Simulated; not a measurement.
# KMo2: one candidate of a structure search

Aim: relax a trial structure of KMo2 and see where it ends, then test the end with a random kick.

Program: an electronic-structure code. Level of theory: DFT PBE, scalar-relativistic, plane waves, PAW. These are calculated values, not measurements.

## (1) The system as given

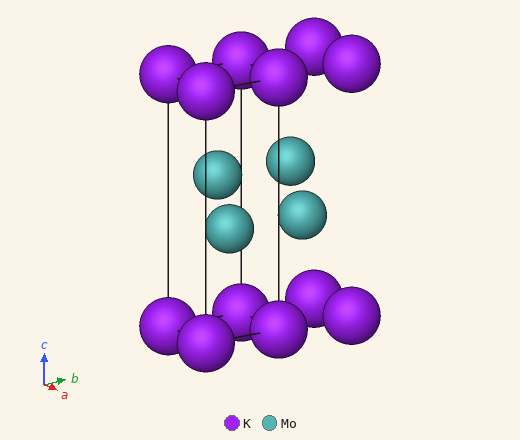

The starting structure, seen slightly off an axis (potassium purple, molybdenum teal). 1×2×1 cells are drawn. Atoms on the faces are drawn again on the opposite ones.

Structure file:

```cif
data_structure
_symmetry_space_group_name_H-M 'P 1'
_symmetry_Int_Tables_number 1
_cell_length_a 3.6976
_cell_length_b 3.6976
_cell_length_c 8.4106
_cell_angle_alpha 90.000
_cell_angle_beta 90.000
_cell_angle_gamma 120.000
_cell_volume 99.58
loop_
_atom_site_label
_atom_site_type_symbol
_atom_site_fract_x
_atom_site_fract_y
_atom_site_fract_z
_atom_site_occupancy
K1 K 0.00000 0.00000 0.00000 1
Mo1 Mo 0.33333 0.66667 0.37270 1
Mo2 Mo 0.66667 0.33333 0.62730 1
```

Recipe of the guess: close-packed layers stacked ABC|A (P-3m1, No. 164). The dimensions are guesses.

## (2) The guess as it stands, on a coarse mesh

The input, input.yaml:

```yaml
crystal:
  lattice:
    - [3.69758463, 0.0, 0.0]
    - [-1.84879231, 3.20220222, 0.0]
    - [0.0, 0.0, 8.41057366]
  atoms:
    - { symbol: K, position: [0.0, 0.0, 0.0] }
    - { symbol: Mo, position: [0.33333333, 0.66666667, 0.37269535] }
    - { symbol: Mo, position: [0.66666667, 0.33333333, 0.62730465] }
basis:
  ecutwfc: 420
kpoints:
  mp_grid: { grid: [6, 6, 2] }
hamiltonian:
  xc: pbe
scf:
  occupations: { method: gaussian, width: 0.1 }
  lower_state_search: "off"
output:
  forces: true
  stress: true
  eigenvalues: true
```

Started as:

```console
dft run input.yaml --threads 1 --pin off --max-ram 2048MiB --backend cpu --events-out ev --progress --plain --runs-dir out
```

The log of the run (excerpt; [...] marks lines left out):

```text
[...]
SCF converged after 8 iterations
Free energy (F): -11443.132737 eV
[...]
E sigma→0 (E₀):  -11443.119616 eV
Entropy (-TS):   -0.026242 eV (-8.747 meV/atom)
Fermi energy:    7.268137 eV
[...]
--- Forces (eV/Å), atoms counted from 1 ---
  atom   1  K      0.00000000     0.00000000     0.00000000
  atom   2  Mo     0.00000000    -0.00000000     4.78550073
  atom   3  Mo    -0.00000000     0.00000000    -4.78550073
[...]
--- Stress (GPa, compression-positive) ---
      -17.062428      -0.000000       0.000000
        0.000000     -17.062428       0.000000
        0.000000       0.000000     -17.478731
  P = ⅓ Tr σ = -17.2012 GPa (-172.012 kbar)
--- Band table (eV; the first three rows and the last of 14) ---
  k-point 0: bands = ["-53.8904", "-53.8452", "-27.9573", "-27.8979", "-27.8979", "-27.8115", "-27.8115", "-27.7292", "-23.9525", "-7.3669", "-7.2826", "-7.2826", "3.1012", "4.8796", "6.1656", "6.3809", "6.3809", "6.5807", "6.5807", "6.7823", "8.0193", "8.0193", "8.3033"]
[...]
```

It took 0.95 s on 1 thread of Intel Xeon 6975P-C (Granite Rapids), shared host; peak memory 0.44 GiB.

Read-out: pressure -17.2 GPa, largest force 4.79 eV/Å, gap on this mesh none (metal). A guess like this is first relaxed loosely on the coarse mesh.

## (3) Rough relaxation on the coarse mesh

Changes to input.yaml since step 2:

```diff
@@ -22 +22,6 @@
   eigenvalues: true
+relax:
+  adjacent_minimum: "off"
+  f_tol: 0.04
+  max_steps: 70
+  cell: { stress_tol: 0.4 }
```

Started as:

```console
dft run input.yaml --threads 1 --pin off --max-ram 2048MiB --backend cpu --events-out ev --progress --plain --runs-dir out
```

The log of the run:

```text
Warning: RAYON_NUM_THREADS=1 ignored (pool sized by the plan → 1); use --threads N
Engine: dft, x86_64-unknown-linux-gnu
Pseudopotentials: kind: paw
Pseudopotential: K, paw, valence charge 9, recommended cutoff 420 eV (normal), K.paw
Pseudopotential: Mo, paw, valence charge 14, recommended cutoff 420 eV (normal), Mo.paw
Functional definition: PBE
  parameter kappa = 0.804
  parameter beta = 0.06672455060314922
  exchange = pbe_x(kappa = kappa, mu = beta*pi^2/3)
  correlation = pbe_c(beta = beta)
Crystal: 3 atoms, lattice volume = 99.585 Å³
Basis set: ecut = 420 eV, 1997 PW (Γ), exchange–correlation on 50×50×120 points (8 copies of the dense FFT grid, shifted against one another)
Bands: 23, of which v1, the nominal top of the filled ones, is band 19 counted from 1 (18 counted from 0)
Symmetry: 12 space group operations
Space group: P-3m1 (ITA 164), of the structure as read, at distance tolerance 4.6e-5 Å
k-points: 14 of 72
Non-local potential: K, projectors of the file, l = 0: 3, l = 1: 2, l = 2: 2
Non-local potential: Mo, projectors of the file, l = 0: 3, l = 1: 2, l = 2: 2, l = 3: 1
PAW form: soft (Blöchl's): semilocal exchange-correlation on the pseudo side does not see the compensation charge
PAW one-centre angular grid: K, 110 points (default); XC on 64 Gauss nodes
PAW one-centre angular grid: Mo, 590 points (default); XC on 64 Gauss nodes
Initial density: superposition of atomic densities (neutral atoms: chi_scale 0, normalization atom), corrected by the library's trained network
Initial wavefunctions: pseudopotential atomic-orbital guess
Functional: x = pbe(κ = 0.804, μ = 0.2195149727645171), c = pbe(β = 0.06672455060314922)
SCF iter   1: F=—  HF=-11443.132952 eV  |F-HF|=—  |Δ(HF+E_count)|=         —  Δρ=4.17e-3  dr2=1.82e-2  ethr=1.77e-3  ⟨swp⟩=5.1  Hψ=1255  notcnv=0
preconditioner: auto → Kerker (q_TF=auto, 2.313 Å⁻¹)  [metal: Δε(μ)=0.029 eV  Ē_g=6.220 eV  σ=0.100 eV  W_gap=0.16  n_scr=24 (ndim 8)  ℏωp=16.2 eV  f_vac=0.000  D(μ)=5.41/eV (n_scr^D=50)]
SCF iter   2: F=—  HF=-11443.133039 eV  |F-HF|=—  |Δ(HF+E_count)|=   8.70e-5  Δρ=2.33e-3  dr2=6.61e-3  ethr=4.92e-5  ⟨swp⟩=1.8  Hψ=470  notcnv=0
SCF iter   3: F=—  HF=-11443.132870 eV  |F-HF|=—  |Δ(HF+E_count)|=   1.68e-4  Δρ=4.94e-4  dr2=8.62e-4  ethr=1.79e-5  ⟨swp⟩=2.0  Hψ=350  notcnv=0
SCF iter   4: F=—  HF=-11443.132752 eV  |F-HF|=—  |Δ(HF+E_count)|=   1.18e-4  Δρ=1.92e-4  dr2=1.41e-4  ethr=2.33e-6  ⟨swp⟩=1.9  Hψ=350  notcnv=0
SCF iter   5: F=—  HF=-11443.132734 eV  |F-HF|=—  |Δ(HF+E_count)|=   1.83e-5  Δρ=7.56e-5  dr2=1.50e-5  ethr=3.82e-7  ⟨swp⟩=2.0  Hψ=375  notcnv=0
SCF iter   6: F=—  HF=-11443.132737 eV  |F-HF|=—  |Δ(HF+E_count)|=   3.10e-6  Δρ=2.92e-5  dr2=1.33e-6  ethr=4.07e-8  ⟨swp⟩=2.1  Hψ=417  notcnv=0
SCF iter   7: F=—  HF=-11443.132737 eV  |F-HF|=—  |Δ(HF+E_count)|=   9.66e-8  Δρ=8.74e-6  dr2=1.05e-7  ethr=3.60e-9  ⟨swp⟩=2.1  Hψ=402  notcnv=0
SCF iter   8: F=-11443.132737 eV  HF=-11443.132737 eV  |F-HF|=1.98e-9  |Δ(HF+E_count)|=   4.05e-8  Δρ=2.04e-6  dr2=5.94e-9  ethr=2.70e-10  ⟨swp⟩=4.3  Hψ=1071  notcnv=0
SCF 1 converged in 8 iterations: F = -11443.132737 eV  dr2 = 5.94e-9
relax step   1: F+E_penalty+E_count = -11443.13273703 eV  Δ(F+E_penalty+E_count) = +0.000e0 eV  max|allowed force component| = 4.786e0 eV/Å  Δτ_max = 0.0000 Å  P = -17.201 GPa  Ω = 99.585 Å³  (8 SCF iters, dr2 threshold 1.00e-7 eV, accepted)
Crystal: 3 atoms, lattice volume = 93.130 Å³
Basis set: ecut = 420 eV, 1767 PW (Γ), exchange–correlation on 50×50×120 points (8 copies of the dense FFT grid, shifted against one another)
Initial density: handed on by an earlier stage of this run
Initial wavefunctions: those handed on with the density
iter 1 solved again at ethr=5.19e-4 eV; its pass at ethr=3.10e-3 eV (dr2=1.92e-1 eV) is discarded
SCF iter   1: F=—  HF=-11445.530824 eV  |F-HF|=—  |Δ(HF+E_count)|=         —  Δρ=2.08e-2  dr2=1.88e-1  ethr=5.19e-4  ⟨swp⟩=1.0  Hψ=1744  notcnv=0
preconditioner: auto → Kerker (q_TF=auto, 2.339 Å⁻¹)  [metal: Δε(μ)=0.091 eV  Ē_g=6.985 eV  σ=0.100 eV  W_gap=0.47  n_scr=24 (ndim 8)  ℏωp=16.8 eV  f_vac=0.000  D(μ)=2.84/eV (n_scr^D=24)]
SCF iter   2: F=—  HF=-11445.509128 eV  |F-HF|=—  |Δ(HF+E_count)|=   2.17e-2  Δρ=1.14e-2  dr2=4.95e-2  ethr=5.09e-4  ⟨swp⟩=2.0  Hψ=372  notcnv=0
SCF iter   3: F=—  HF=-11445.510402 eV  |F-HF|=—  |Δ(HF+E_count)|=   1.27e-3  Δρ=1.73e-3  dr2=4.76e-3  ethr=1.34e-4  ⟨swp⟩=2.1  Hψ=562  notcnv=0
SCF iter   4: F=—  HF=-11445.510160 eV  |F-HF|=—  |Δ(HF+E_count)|=   2.42e-4  Δρ=3.76e-4  dr2=2.30e-4  ethr=1.29e-5  ⟨swp⟩=2.0  Hψ=396  notcnv=0
SCF iter   5: F=—  HF=-11445.510173 eV  |F-HF|=—  |Δ(HF+E_count)|=   1.36e-5  Δρ=1.58e-4  dr2=4.64e-5  ethr=6.23e-7  ⟨swp⟩=2.1  Hψ=508  notcnv=0
SCF iter   6: F=—  HF=-11445.510180 eV  |F-HF|=—  |Δ(HF+E_count)|=   7.06e-6  Δρ=3.84e-5  dr2=4.56e-6  ethr=1.25e-7  ⟨swp⟩=2.0  Hψ=366  notcnv=0
SCF iter   7: F=—  HF=-11445.510180 eV  |F-HF|=—  |Δ(HF+E_count)|=   1.48e-8  Δρ=1.47e-5  dr2=1.10e-6  ethr=1.23e-8  ⟨swp⟩=2.8  Hψ=458  notcnv=0
SCF iter   8: F=-11445.510180 eV  HF=-11445.510180 eV  |F-HF|=4.41e-8  |Δ(HF+E_count)|=   1.41e-7  Δρ=5.29e-6  dr2=8.07e-8  ethr=8.11e-10  ⟨swp⟩=4.4  Hψ=1071  notcnv=0
SCF 2 converged in 8 iterations: F = -11445.510180 eV  dr2 = 8.07e-8
relax step   2: F+E_penalty+E_count = -11445.51018015 eV  Δ(F+E_penalty+E_count) = -2.377e0 eV  max|allowed force component| = 3.772e0 eV/Å  Δτ_max = 0.1902 Å  P = -14.250 GPa  Ω = 93.130 Å³  energy of the carried Pulay correction = +4.873e-4 eV  (8 SCF iters, dr2 threshold 3.00e-7 eV, accepted)
Crystal: 3 atoms, lattice volume = 86.895 Å³
Basis set: ecut = 420 eV, 1677 PW (Γ), exchange–correlation on 50×50×120 points (8 copies of the dense FFT grid, shifted against one another)
iter 1 solved again at ethr=9.22e-4 eV; its pass at ethr=3.10e-3 eV (dr2=3.41e-1 eV) is discarded
SCF iter   1: F=—  HF=-11446.448505 eV  |F-HF|=—  |Δ(HF+E_count)|=         —  Δρ=2.54e-2  dr2=3.37e-1  ethr=9.22e-4  ⟨swp⟩=1.0  Hψ=1784  notcnv=0
preconditioner: auto → Resta (q_TF=auto, 2.366 Å⁻¹)  ε∞=6.1  [insulator: Δε(μ)=0.161 eV  Ē_g=7.719 eV  σ=0.100 eV  W_gap=0.55  n_scr=24 (ndim 8)  ℏωp=17.4 eV  f_vac=0.000  D(μ)=1.29/eV (n_scr^D=4)  ε∞_Penn≈6.1]
SCF iter   2: F=—  HF=-11446.378468 eV  |F-HF|=—  |Δ(HF+E_count)|=   7.00e-2  Δρ=1.27e-2  dr2=8.35e-2  ethr=9.10e-4  ⟨swp⟩=3.0  Hψ=597  notcnv=0
SCF iter   3: F=—  HF=-11446.368534 eV  |F-HF|=—  |Δ(HF+E_count)|=   9.93e-3  Δρ=1.81e-3  dr2=2.53e-3  ethr=2.26e-4  ⟨swp⟩=2.3  Hψ=567  notcnv=0
SCF iter   4: F=—  HF=-11446.368855 eV  |F-HF|=—  |Δ(HF+E_count)|=   3.22e-4  Δρ=3.94e-4  dr2=2.36e-4  ethr=6.83e-6  ⟨swp⟩=1.2  Hψ=353  notcnv=0
SCF iter   5: F=—  HF=-11446.368922 eV  |F-HF|=—  |Δ(HF+E_count)|=   6.69e-5  Δρ=1.15e-4  dr2=2.48e-5  ethr=6.39e-7  ⟨swp⟩=2.1  Hψ=408  notcnv=0
SCF iter   6: F=—  HF=-11446.368927 eV  |F-HF|=—  |Δ(HF+E_count)|=   4.32e-6  Δρ=2.59e-5  dr2=7.72e-7  ethr=6.72e-8  ⟨swp⟩=2.1  Hψ=408  notcnv=0
SCF iter   7: F=-11446.368927 eV  HF=-11446.368927 eV  |F-HF|=3.93e-8  |Δ(HF+E_count)|=   2.81e-7  Δρ=7.55e-6  dr2=8.82e-8  ethr=8.11e-10  ⟨swp⟩=5.6  Hψ=1413  notcnv=0
SCF 3 converged in 7 iterations: F = -11446.368927 eV  dr2 = 8.82e-8
relax step   3: F+E_penalty+E_count = -11446.36892674 eV  Δ(F+E_penalty+E_count) = -8.587e-1 eV  max|allowed force component| = 2.500e0 eV/Å  Δτ_max = 0.1972 Å  P = -1.928 GPa  Ω = 86.895 Å³  energy of the carried Pulay correction = +9.901e-4 eV  (7 SCF iters, dr2 threshold 3.00e-7 eV, accepted)
[... 11 lines left out ...]
relax step   4: F+E_penalty+E_count = -11446.88173835 eV  Δ(F+E_penalty+E_count) = -5.128e-1 eV  max|allowed force component| = 4.314e-1 eV/Å  Δτ_max = 0.1262 Å  P = -4.281 GPa  Ω = 77.732 Å³  energy of the carried Pulay correction = +1.794e-3 eV  (7 SCF iters, dr2 threshold 3.00e-7 eV, accepted)
[... 14 lines left out ...]
relax step   5: F+E_penalty+E_count = -11446.93189174 eV  Δ(F+E_penalty+E_count) = -5.015e-2 eV  max|allowed force component| = 6.628e-1 eV/Å  Δτ_max = 0.0325 Å  P = +3.532 GPa  Ω = 68.980 Å³  energy of the carried Pulay correction = +2.643e-3 eV  (8 SCF iters, dr2 threshold 3.00e-7 eV, accepted)
[... 12 lines left out ...]
relax step   6: F+E_penalty+E_count = -11446.96358672 eV  Δ(F+E_penalty+E_count) = -3.169e-2 eV  max|allowed force component| = 5.609e-2 eV/Å  Δτ_max = 0.0034 Å  P = -0.417 GPa  Ω = 71.964 Å³  energy of the carried Pulay correction = +2.344e-3 eV  (6 SCF iters, dr2 threshold 3.00e-7 eV, accepted)
[... 12 lines left out ...]
relax step   7: F+E_penalty+E_count = -11446.96416861 eV  Δ(F+E_penalty+E_count) = -5.819e-4 eV  max|allowed force component| = 2.152e-2 eV/Å  Δτ_max = 0.0022 Å  P = -0.077 GPa  Ω = 71.544 Å³  energy of the carried Pulay correction = +2.385e-3 eV  (6 SCF iters, dr2 threshold 3.00e-7 eV, accepted)
Basis set: ecut = 420 eV, 1395 PW (Γ), exchange–correlation on 48×48×108 points (8 copies of the dense FFT grid, shifted against one another)
Initial wavefunctions: pseudopotential atomic-orbital guess (no wavefunctions were taken with the density)
iter 1 solved again at ethr=1.05e-6 eV; its pass at ethr=3.10e-3 eV (dr2=3.89e-4 eV) is discarded
SCF iter   1: F=—  HF=-11446.962050 eV  |F-HF|=—  |Δ(HF+E_count)|=         —  Δρ=3.57e-4  dr2=1.10e-5  ethr=1.05e-6  ⟨swp⟩=3.0  Hψ=2149  notcnv=0
preconditioner: auto → Kerker (q_TF=auto, 2.444 Å⁻¹)  [metal: Δε(μ)=0.005 eV  Ē_g=8.001 eV  σ=0.100 eV  W_gap=0.03  n_scr=24 (ndim 8)  ℏωp=19.1 eV  f_vac=0.000  D(μ)=3.04/eV (n_scr^D=36)]
SCF iter   2: F=—  HF=-11446.962022 eV  |F-HF|=—  |Δ(HF+E_count)|=   2.81e-5  Δρ=1.86e-4  dr2=2.85e-6  ethr=2.96e-8  ⟨swp⟩=1.8  Hψ=459  notcnv=0
SCF iter   3: F=—  HF=-11446.962028 eV  |F-HF|=—  |Δ(HF+E_count)|=   5.96e-6  Δρ=7.23e-6  dr2=2.46e-8  ethr=7.70e-9  ⟨swp⟩=2.4  Hψ=564  notcnv=0
SCF iter   4: F=—  HF=-11446.962028 eV  |F-HF|=—  |Δ(HF+E_count)|=   8.34e-9  Δρ=1.75e-6  dr2=5.66e-9  ethr=6.66e-11  ⟨swp⟩=1.4  Hψ=341  notcnv=0
iter 5 did not close the SCF: its close was put off for the readings that it lacked (scf_convergence_deferred on its scf_iter line)
SCF iter   5: F=-11446.962028 eV  HF=-11446.962028 eV  |F-HF|=5.82e-10  |Δ(HF+E_count)|=  6.60e-10  Δρ=3.76e-7  dr2=6.73e-10  ethr=1.53e-11  ⟨swp⟩=1.7  Hψ=334  notcnv=0
SCF iter   6: F=-11446.962028 eV  HF=-11446.962028 eV  |F-HF|=1.64e-11  |Δ(HF+E_count)|=  1.16e-10  Δρ=1.57e-7  dr2=3.87e-11  ethr=1.82e-12  ⟨swp⟩=2.1  Hψ=947  notcnv=0
SCF 8 converged in 6 iterations: F = -11446.962028 eV  dr2 = 3.87e-11
relax step   8: F+E_penalty+E_count = -11446.96202774 eV  Δ(F+E_penalty+E_count) = +2.141e-3 eV  max|allowed force component| = 2.059e-2 eV/Å  Δτ_max = 0.0000 Å  P = -0.083 GPa  Ω = 71.544 Å³  stress off target by 1.51e-1 GPa  SCF on the basis re-selected at this cell (its energy is not comparable with the rows above)  (6 SCF iters)
basis re-selected at this cell: Δ(F+E_penalty+E_count) = +2.141e-3 eV, ΔP = -0.006 GPa vs the last step (what re-selecting the basis moved, of the pressure what is left beyond the Pulay correction that the steps carried, after the strain that the cell walked since its last selection, with what the two solves' SCF thresholds leave and, on support functions, any second-order correction that the steps lacked; it is no measure of the basis error at this ecutwfc). The dense FFT grid was sized anew with the basis: this SCF ran on 24×24×54 points, the steps before it on 25×25×60, so part of this shift can come from that change (see relax.cell in the input reference). This SCF's stress stands 1.51e-1 GPa from its target on what of the cell is left free (relax.cell.stress_tol is 4.00e-1 GPa) and its largest allowed force component is 2.06e-2 eV/Å (relax.f_tol is 4.00e-2 eV/Å): within both
SCF converged after 6 iterations
Free energy (F): -11446.962028 eV
Harris-Foulkes:  -11446.962028 eV  (|F-HF|=1.64e-11)
Internal energy: -11446.946835 eV  (E = F + TS)
E sigma→0 (E₀):  -11446.954431 eV
Entropy (-TS):   -0.015193 eV (-5.064 meV/atom)
Fermi energy:    11.698870 eV
--- Per-component energies (eV) ---
  E_band       = -412.882938
  E_kinetic    = 1135.269350
  E_local      = -3991.982907  (includes V_loc(G=0)·N_el)
  E_nonlocal   = 303.707834
  E_hartree    = 1539.355865
  E_xc         = -499.511605
  E_vxc        = -619.377180  (∫ρ·V_xc dr)
  E_paw        = -7186.060711  (= ΣΔE_a)
  E_vpaw       = -319.211784  (= ΣTr[D̂ρ^β])
  E_aug_tail   = 0.000087  (compensation charges beyond the density's cutoff)
  E_ewald      = -2747.724747
  E_smearing   = -0.015193  (= −TS)
  E_closure    = -0.000000  (closes the sum)
  Σ components = -11446.962028   (vs F -11446.962028, Δ=0.00e0)
--- Forces (eV/Å), atoms counted from 1 ---
  atom   1  K      0.00000000    -0.00000000     0.00000000
  atom   2  Mo     0.00000000    -0.00000000     0.02058722
  atom   3  Mo    -0.00000000     0.00000000    -0.02058722
  max |Σ_I F_I| component: 3.70e-17 eV/Å
--- Stress (GPa, compression-positive) ---
       -0.049065      -0.000000      -0.000000
       -0.000000      -0.049065       0.000000
       -0.000000       0.000000      -0.151456
  P = ⅓ Tr σ = -0.0832 GPa (-0.832 kbar)
--- Band table (eV; the first three rows and the last of 14) ---
  k-point 0: bands = ["-49.2200", "-48.6797", "-23.6684", "-23.2721", "-23.2721", "-22.5762", "-22.5762", "-22.4943", "-20.6125", "-3.9525", "-3.4864", "-3.4864", "6.4976", "7.6102", "9.5400", "9.5400", "9.7584", "9.7584", "10.0980", "10.6016", "13.5500", "13.9791", "13.9791"]
  k-point 1: bands = ["-49.2200", "-48.6797", "-23.6682", "-23.2721", "-23.2721", "-22.5762", "-22.5762", "-22.4947", "-20.6122", "-3.9547", "-3.4864", "-3.4864", "6.7259", "7.5778", "9.0287", "9.5432", "9.5432", "9.7573", "9.7573", "11.7946", "13.2362", "13.9932", "13.9932"]
  k-point 2: bands = ["-49.1814", "-48.7045", "-23.6914", "-23.4345", "-23.3286", "-22.5777", "-22.5529", "-22.4287", "-20.5541", "-3.8840", "-3.8524", "-3.5618", "7.1817", "8.0184", "9.1216", "9.2365", "9.7212", "10.2872", "11.0223", "11.2378", "13.2741", "13.9363", "14.0532"]
  k-point 13: bands = ["-48.9188", "-48.9188", "-23.7513", "-23.7513", "-23.6806", "-22.5536", "-22.4061", "-22.4061", "-20.3423", "-4.4351", "-4.4351", "-3.6349", "8.6586", "9.5399", "9.5624", "9.5624", "10.7571", "10.7571", "11.6436", "13.2684", "13.2684", "14.2662", "14.7798"]
--- Relaxed structure (7 steps of the walk, 7 accepted, 1 SCFs on fresh bases) ---
  F+E_penalty+E_count = -11446.96202774 eV   max|allowed force component| = 2.059e-2 eV/Å   (the final SCF, on the basis selected at the relaxed cell)
  cell:  # Å, volume = 71.5442 Å³
    - [3.2272111466315447, -2.519524792109073e-9, -4.327428464043611e-33]
    - [-1.6136055711338, 2.7948468376189872, 2.8733308884791775e-33]
    - [-9.843224565348686e-33, 1.8638058348589213e-33, 7.932120542329873]
  atoms:
    - { symbol: K, position: [3.146213766730477e-34, 4.761393698529287e-35, 0.0] }
    - { symbol: Mo, position: [0.33333333333333337, 0.6666666666666667, 0.4000326517001823] }
    - { symbol: Mo, position: [0.6666666666666665, 0.33333333333333337, 0.5999673482998178] }
```

Run time: 8.3 s. Hardware: 1 thread of Intel Xeon 6975P-C (Granite Rapids), shared host; peak memory 0.47 GiB.

The steps of the relaxation:

| step | E - E(step 1) (eV/cell) | largest force component (eV/Å) | pressure (GPa) | volume (Å³) |
| --- | --- | --- | --- | --- |
| 1 | 0.0000 | 4.7855 | -17.20 | 99.58 |
| 2 | -2.3774 | 3.7724 | -14.25 | 93.13 |
| 3 | -3.2362 | 2.5005 | -1.93 | 86.90 |
| 4 | -3.7490 | 0.4314 | -4.28 | 77.73 |
| 5 | -3.7992 | 0.6628 | 3.53 | 68.98 |
| 6 | -3.8309 | 0.0561 | -0.42 | 71.96 |
| 7 | -3.8314 | 0.0215 | -0.08 | 71.54 |
| 8 | -3.8293 | 0.0206 | -0.08 | 71.54 |

Step 1 is the start. Step 8 repeats the geometry before it on a plane-wave basis chosen anew for that cell, so its energy need not be comparable with the rows above.

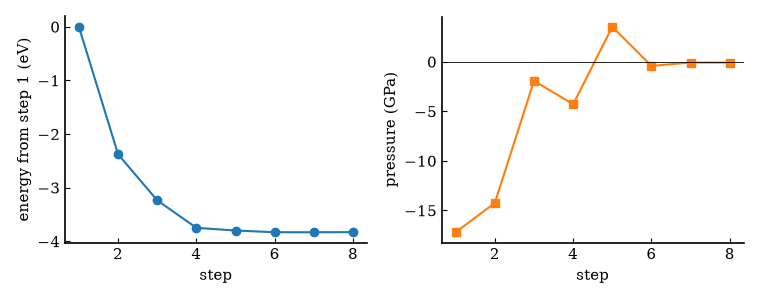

Energy and pressure along the relaxation.

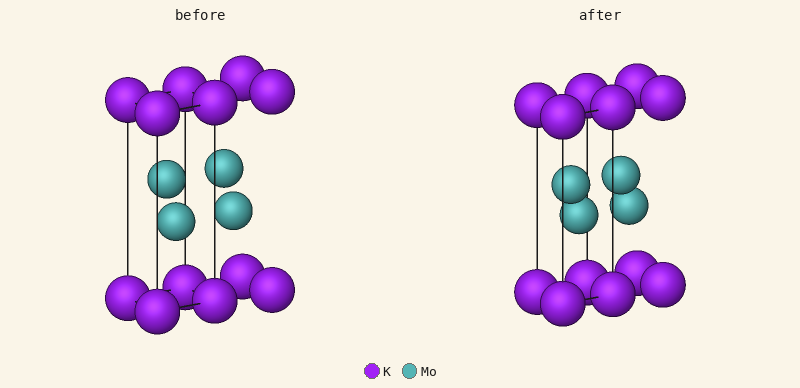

The structure before (left) and after (right) the relaxation, drawn at the same scale.

|  | before | after | change |
| --- | --- | --- | --- |
| a (Å) | 3.698 | 3.227 | -12.7 % |
| b (Å) | 3.698 | 3.227 | -12.7 % |
| c (Å) | 8.411 | 7.932 | -5.7 % |
| volume (Å³/atom) | 33.19 | 23.85 | -28.2 % |
| shortest distance (Å) | 3.024 | 2.447 | -19.1 % |
| space group (0.01 Å) | P-3m1 | P-3m1 | same |

Forces and stress were held to the start's 12 operations: a distortion of lower symmetry was not tested.

(Continued in part 2 of 3.)
